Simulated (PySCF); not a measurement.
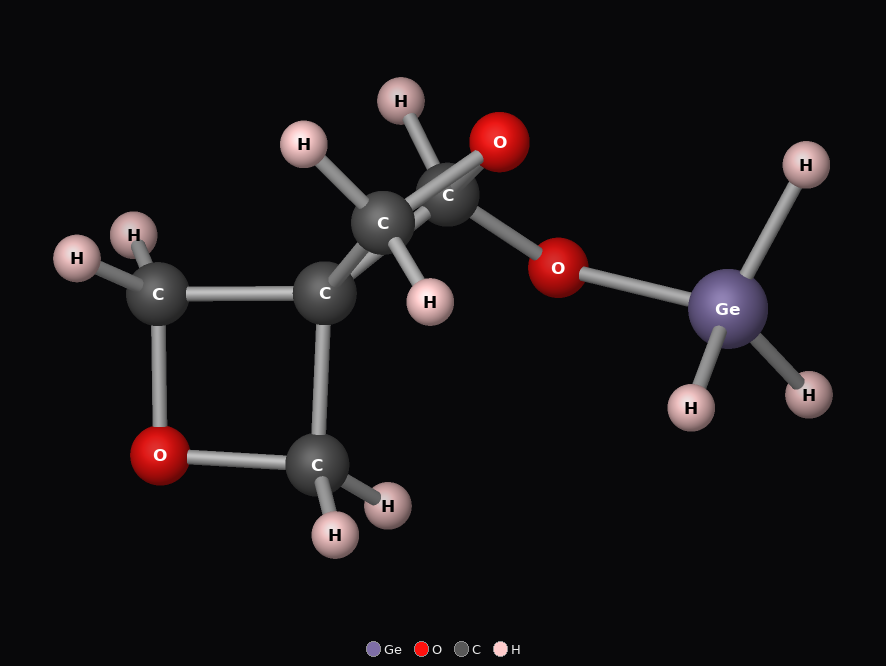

Rendered structure (ball-and-stick style). Every bond is drawn as one stick, whatever its order.

Computed geometry: GFN2-xTB optimisation. No frequency run is at hand to confirm it as a minimum.

Count the atoms of each element.

Answer. C₅H₁₀GeO₃, 19 atoms: 5 carbon, 10 hydrogen, 1 germanium and 3 oxygen.

Name some functional groups or characteristic bonds that it holds.

Answer. Among them: ether.

What is its SMILES?

Answer. [GeH3][O][C@@H]1OCC12COC2

Count the bonded pairs by element.

Answer. 7 C–H, 5 C–O, 4 C–C, 3 Ge–H, 1 Ge–O.

The parts below concern this one geometry. Atoms keep their numbers from picture to picture.

**Geometry**

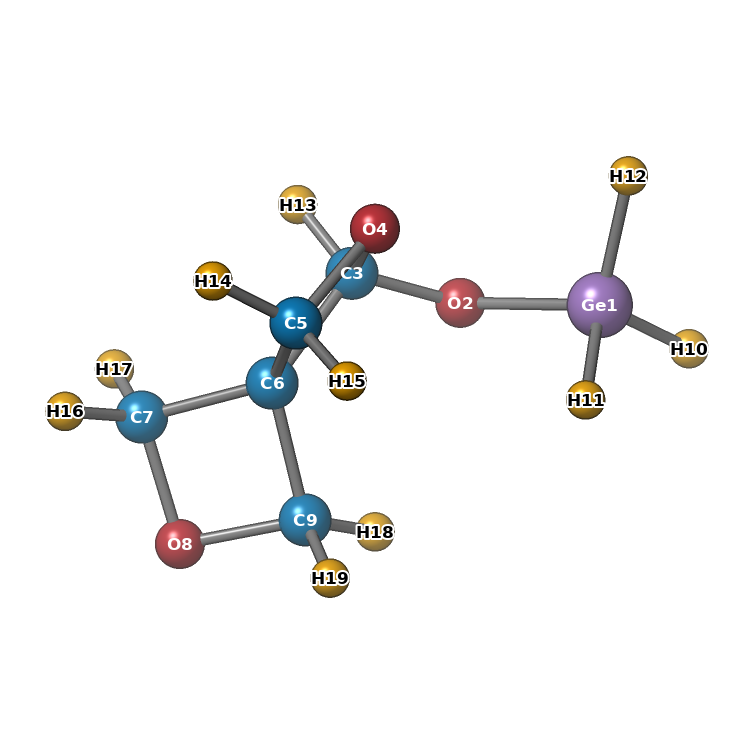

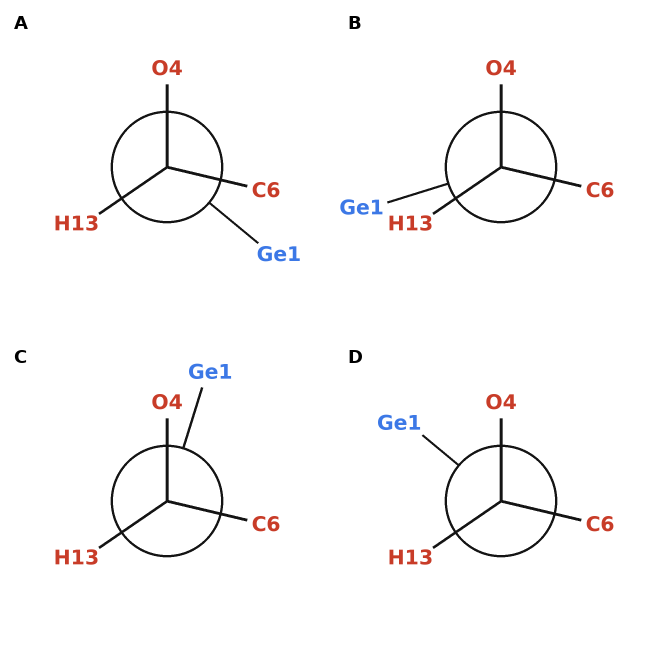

Depth is shown by fading: the farther an atom, the more it takes the colour of the background. Bonds that would overlap in a projection are set slightly apart. No frequency run is at hand to confirm it as a minimum.

Which Newman projection shows the view along C3–O2, with C3 in front?

Answer. C. The torsion angle O4–C3–O2–Ge1 is 10°, synperiplanar (eclipsed).

**Dipole moment**

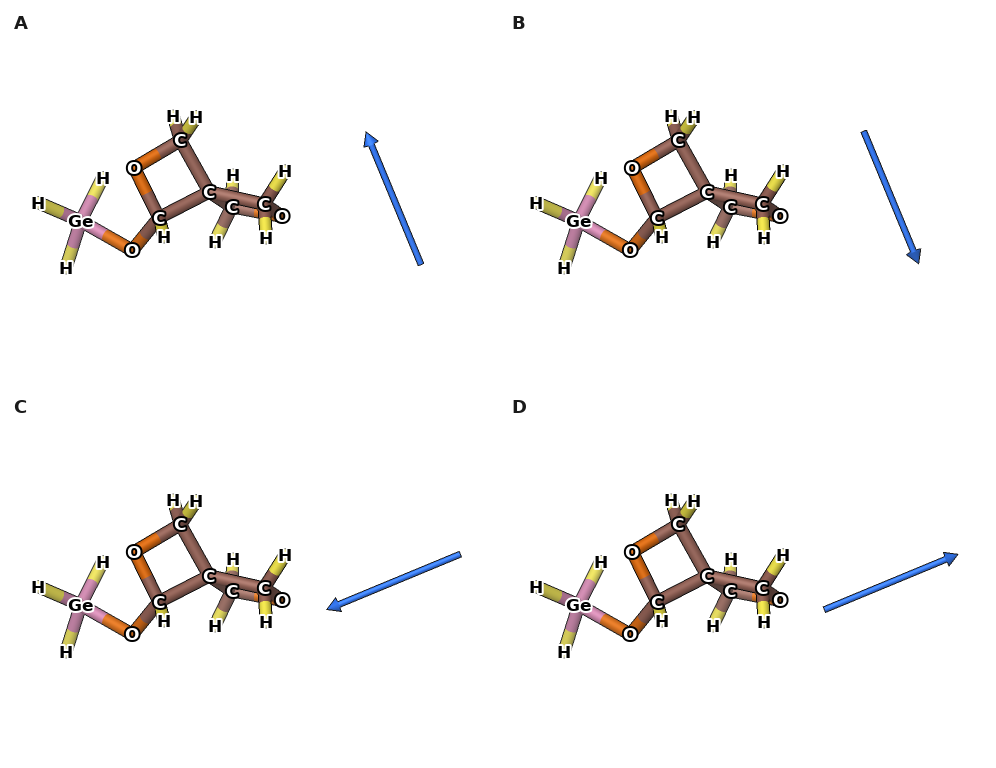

The same molecule four times, each with an arrow. No frequency run is at hand to confirm it as a minimum. Method: PBE0/pcSseg-1, gas phase (PySCF 2.14.0).

Which arrow points along the dipole moment, from the negative to the positive end?

Answer. A. The dipole moment is 1.76 D.

**NMR shielding**

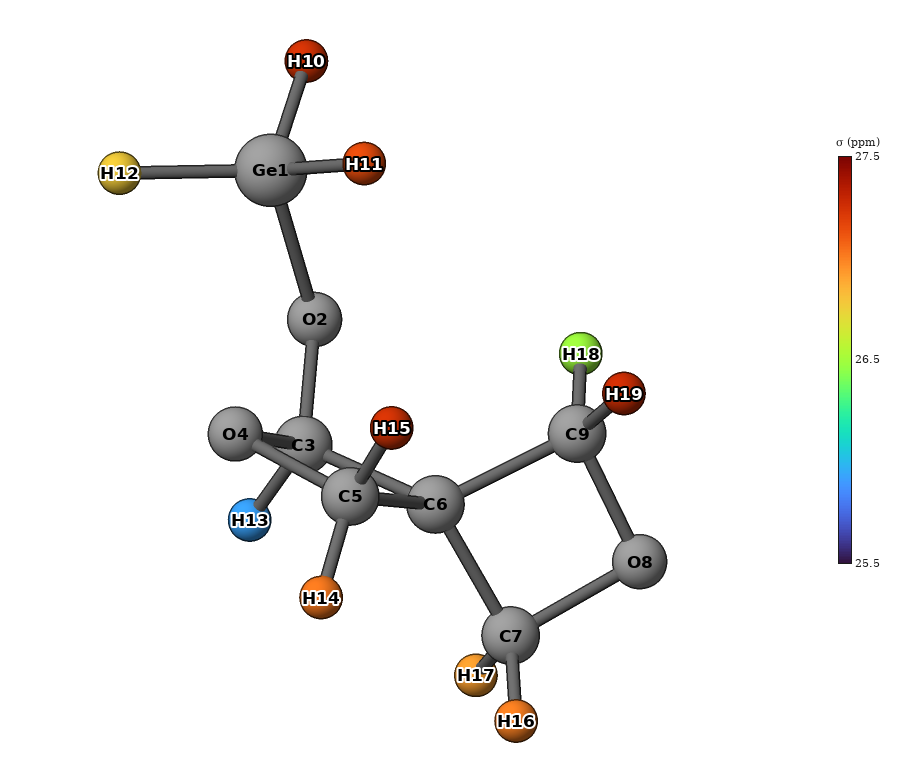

Atoms are coloured by their isotropic NMR shieldings (H only, the others grey). No frequency run is at hand to confirm it as a minimum. Properties computed with GIAO PBE0/pcSseg-1 NMR shielding, non-relativistic, gas phase (PySCF 2.14.0).

List the isotropic NMR shieldings of the H atoms.

```tsv
atom	σ (ppm)
H10	27.23
H11	27.14
H12	26.77
H13	25.93
H14	27.01
H15	27.23
H16	26.99
H17	26.91
H18	26.49
H19	27.26
```

**Charges**

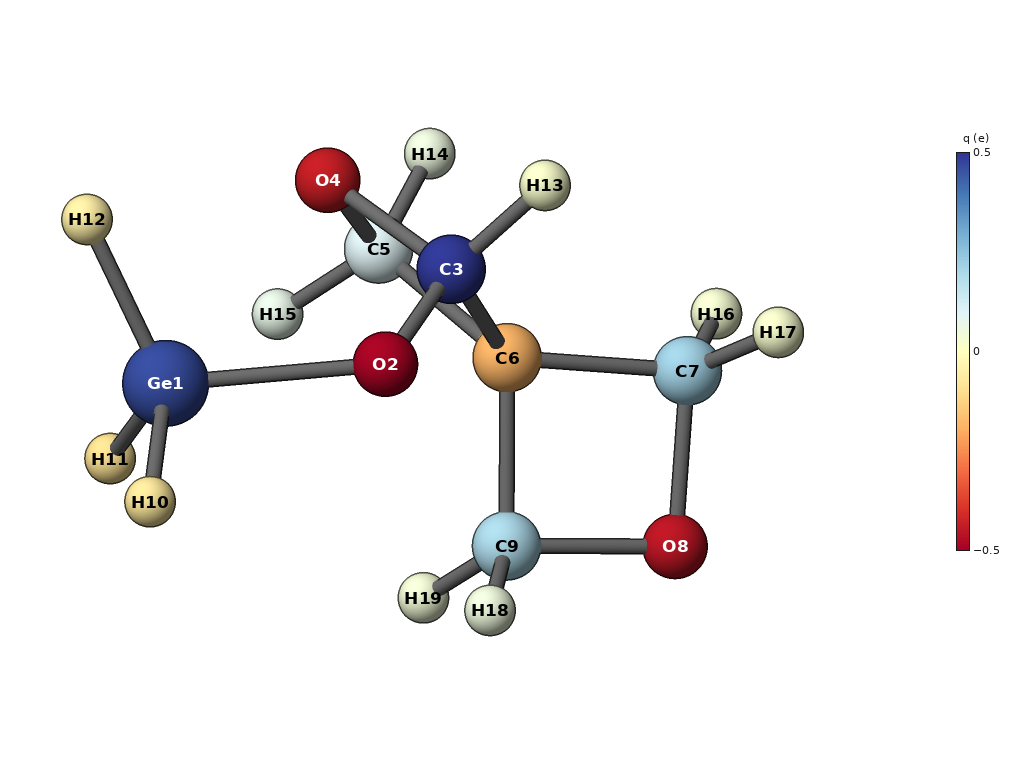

Atoms are coloured by their ESP-fitted charges. No frequency run is at hand to confirm it as a minimum. Properties computed with PBE0/pcSseg-1, gas phase (PySCF 2.14.0).

Give the ESP-fitted charges atom by atom.

```
atom  value (e)
 Ge1       0.46
  O2      −0.49
  C3       0.49
  O4      −0.43
  C5       0.10
  C6      −0.18
  C7       0.21
  O8      −0.45
  C9       0.19
 H10      −0.07
 H11      −0.09
 H12      −0.05
 H13       0.02
 H14       0.06
 H15       0.07
 H16       0.03
 H17       0.02
 H18       0.05
 H19       0.04
```

The geometry is semi-empirical. Around Ge such bond lengths and angles can be off by a tenth of an ångström or more and by several degrees, and values that hang on the shape move with them.

Run time: the PBE0/pcSseg-1 NMR shielding run behind this (19 atoms in its input) took 52 s (wall time) on one thread (processor not recorded).
